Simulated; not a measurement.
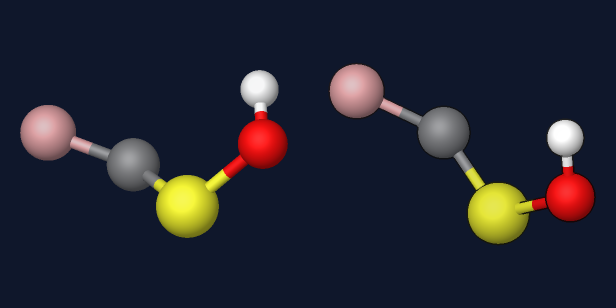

Two views of one molecule. Colours: boron pink, carbon grey, sulfur yellow, oxygen red, hydrogen white.

The computed structure is the end point of a PBE0-D4/def2-TZVP optimisation. No frequency run is at hand to confirm it as a minimum.

Which formula does it have?

Answer. CHBOS, 5 atoms: 1 carbon, 1 hydrogen, 1 boron, 1 oxygen and 1 sulfur.

How many sets of symmetry-equivalent atoms are there?

Answer. 5: 1 B, 1 C, 1 S, 1 O, 1 H.

Which point group does it belong to?

Answer. C1.

How many bonds of each kind are drawn?

Answer. 1 C–B, 1 C–S, 1 O–S, 1 O–H. Sticks follow a distance rule.

The parts below concern this one geometry. Atoms keep their numbers from picture to picture.

Geometry

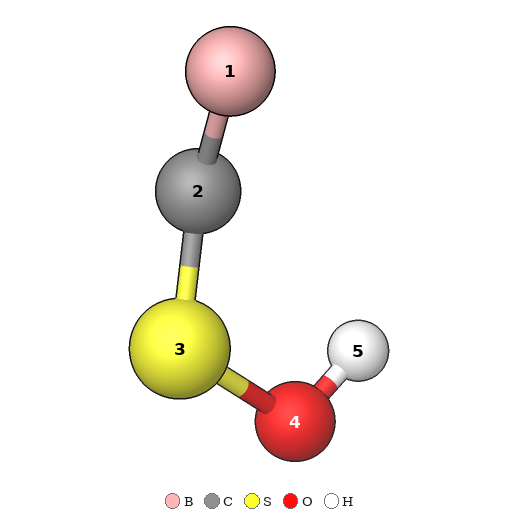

The atoms are numbered. No frequency run is at hand to confirm it as a minimum.

Which atoms are bonded, and how long are the bonds?

| bond | length (Å) |
| --- | --- |
| B1–C2 | 1.487 |
| C2–S3 | 1.535 |
| S3–O4 | 1.641 |
| O4–H5 | 0.970 |

Dipole moment

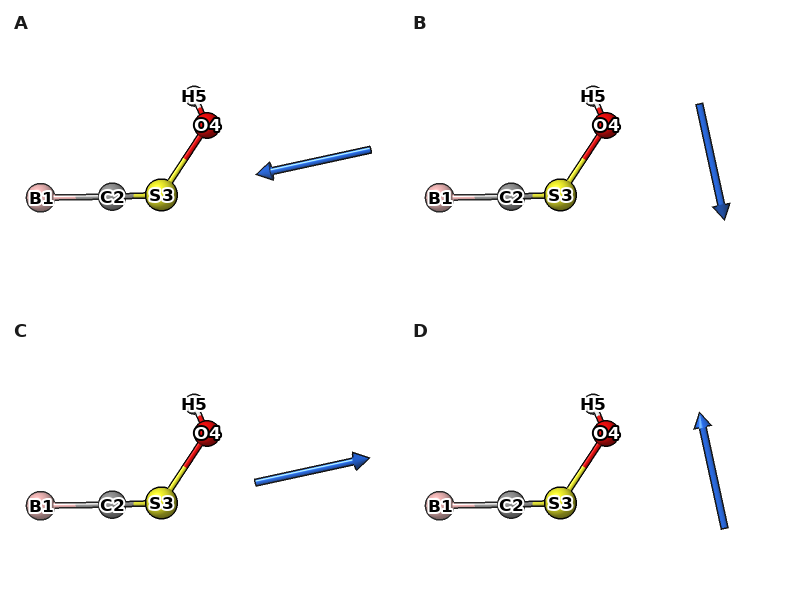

The same molecule four times, each with an arrow. No frequency run is at hand to confirm it as a minimum. Method: RKS PBE0-D4/def2-TZVP.

Which arrow points along the dipole moment, from the negative to the positive end?

Answer. C. The dipole moment is 3.08 D; it points from the side of B1 to the side of O4 (the outermost atoms at the two ends).

Electronic properties

No frequency run is at hand to confirm it as a minimum. Properties computed with RKS PBE0-D4/def2-TZVPP.

Give the HOMO energy (Kohn–Sham orbital) at this level.

Answer. −6.42 eV.

Give the LUMO energy (Kohn–Sham orbital) at this level.

Answer. −3.86 eV.

Charges

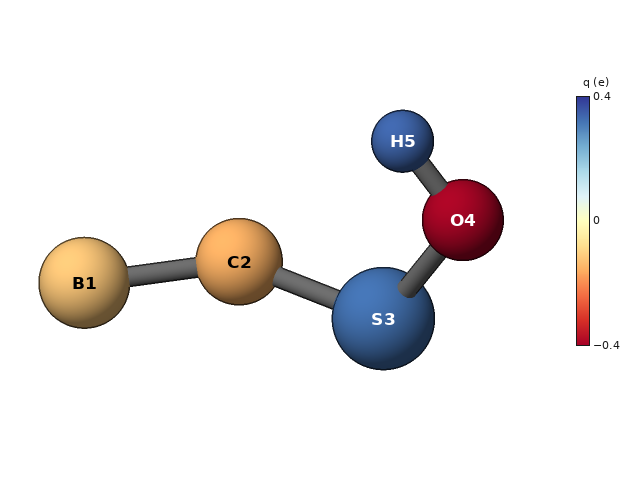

Atoms are coloured by their Mulliken charges. No frequency run is at hand to confirm it as a minimum. Level of theory: RKS PBE0-D4/def2-TZVP.

Give the Mulliken charges atom by atom.

```tsv
atom	value (e)
B1	−0.12
C2	−0.15
S3	0.32
O4	−0.39
H5	0.34
```

Mulliken values depend strongly on the basis set and can even reverse the polarity of a bond.

Wall-clock times with 5 atoms in the input: PBE0-D4/def2-TZVPP, 1.4 s; PBE0-D4/def2-TZVP, 17 s. They ran on 2 threads of Arm Neoverse V2. Launch command: `dft run in.yaml --threads 2 --pin off --events-out ev --progress --plain --max-ram 4352MiB`. This isn't a like-for-like benchmark. The hosts were shared with other jobs. The program was a development build.
